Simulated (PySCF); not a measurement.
**C6H10O3Si (SMILES CO[SiH2]CC(=C=O)C(C)=O): density, localisation and related maps**

Input file:

```
{"job": {"kind": "nmr", "xc": "PBE0", "basis": "pcSseg-1"}, "charge": 0, "multiplicity": 1}
C     -3.858315    -0.170624    -0.108040
O     -2.550106    -0.562719    -0.364248
Si    -1.209359     0.268429     0.099577
C     -0.002735    -0.957233    -0.743160
C      1.422073    -0.759728    -0.292596
C      2.280321    -1.707628    -0.558242
O      2.985977    -2.594280    -0.804529
C      1.745520     0.465575     0.398735
C      3.191358     0.719234     0.736053
O      0.870093     1.264823     0.676699
H     -4.528285    -0.969741    -0.427183
H     -4.006546     0.022000     0.957743
H     -4.101603     0.743652    -0.655929
H     -1.286123     1.584640    -0.530719
H     -1.213637     0.255363     1.561987
H     -0.061577    -0.816001    -1.823439
H     -0.326038    -1.977282    -0.543466
H      3.684669     1.148379    -0.135580
H      3.255207     1.435785     1.551108
H      3.703960    -0.201359     1.002193
```

Launched as:

```sh
OMP_NUM_THREADS=1 python probes_run.py task.json out
```

Geometry: GFN2-xTB.

All numbers below come from PBE0/pcSseg-1, SCF density, gas phase, non-relativistic in PySCF 2.14.0.

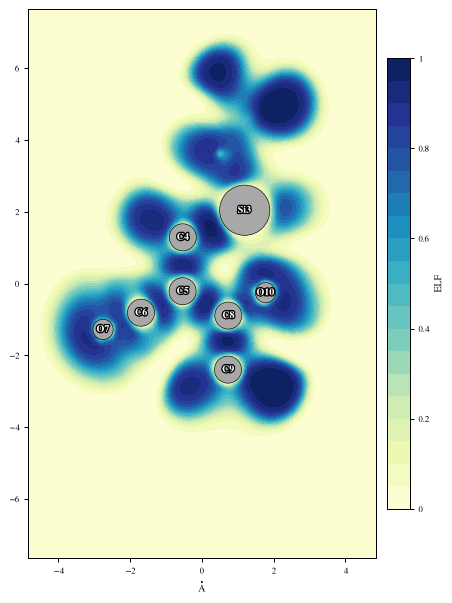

Figure 1. Electron localisation function on the plane of atoms C9, C8 and O10. Grey discs cover the atomic cores.

### What do the fields say about this system?

- The section cuts through Si, C and O sites.
- C–O (1.16 Å): the ELF peaks at about 0.85 between the atoms: a short, multiple covalent bond.
- C–C (1.31 Å): the ELF peaks at about 0.90 between the atoms (a multiple bond).
- C–Si (1.92 Å): the ELF peaks at about 0.95 between the atoms; a shared electron pair.
- C–O (1.22 Å): the ELF peaks at about 0.85 between the atoms (a multiple bond).
- C–C (1.44 Å): the ELF peaks at about 0.95 between the atoms, as expected for a covalent bond.
- The ELF also peaks beside O7, O10 and O2, away from the bonds: lone-pair regions.

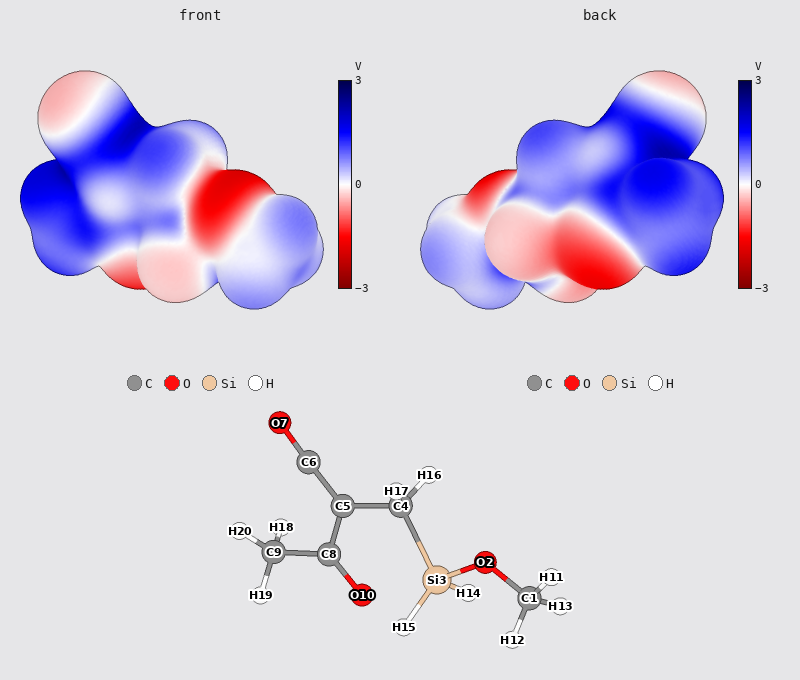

Figure 2. The molecular electrostatic potential painted on the density surface at 0.004 e/bohr³, seen from the front and from behind; red is negative and blue positive. The bare structure is drawn below in the same view.

### Describe the electrostatic potential map.

The most negative region (about −1.8 V) lies over O2, the most positive (about +2.1 V) over C6. O2 is a likely acceptor of a hydrogen bond.

Time and hardware: the PBE0/pcSseg-1 NMR shielding run behind this (20 atoms in its input) needed 1.9 min on one thread of Arm Neoverse N1, with a peak memory of 1 GiB. The host was shared, so the time is rough.
